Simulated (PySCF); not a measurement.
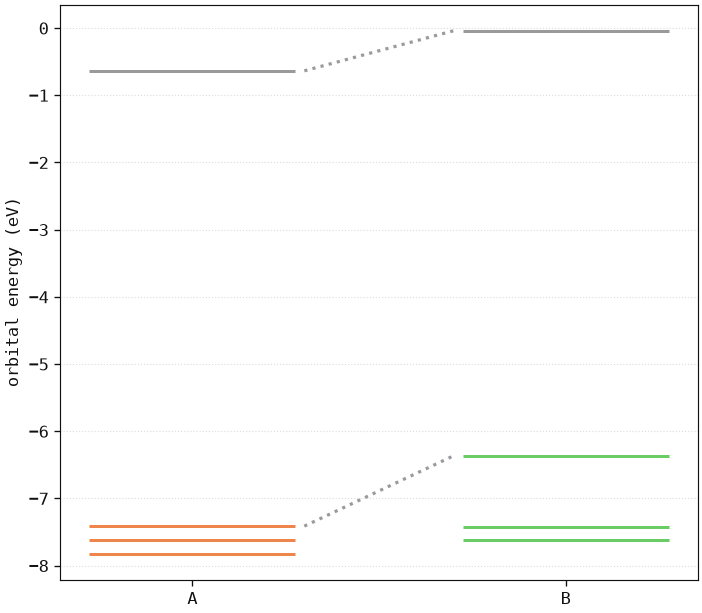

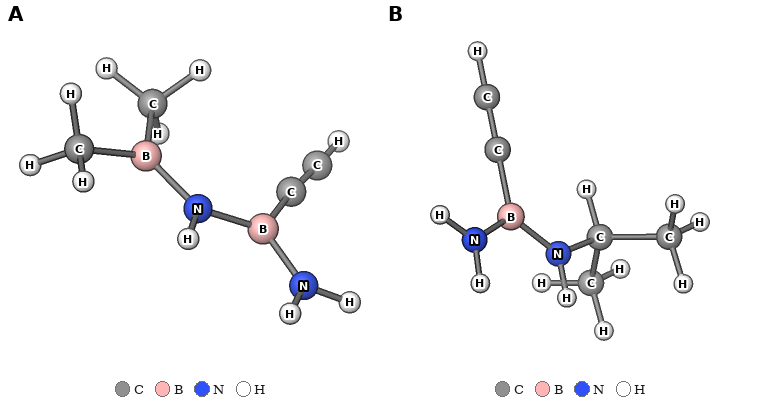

Related molecules: A is C₄H₁₀B₂N₂, SMILES C#CB(N)NB(C)C; B is C₅H₁₁BN₂, SMILES C#CB(N)NC(C)C. Frontier orbital energies, B3LYP/def2-SVPD in PySCF, at a GFN2-xTB geometry (no frequency check); drawn are at most three filled levels and, in grey, the LUMO with any level within 0.03 eV of it; dotted lines join the HOMOs and the LUMOs.

What does the change do to the frontier levels?

Answer. From A to B the HOMO rises by 1.05 eV and the LUMO rises by 0.60 eV, so the separation goes from 6.78 to 6.33 eV.

Limits of at least one run: one conformer of a flexible molecule; the tight-binding geometry is rougher than a DFT one and adds to the error.

Time and hardware: of two timed runs behind this (TDDFT B3LYP/def2-SVPD; inputs of 18 to 19 atoms), the shorter took 91 s of wall time and the longer 1.9 min, on one thread of Arm Neoverse N1. The hosts were shared with other jobs, which can slow a run.
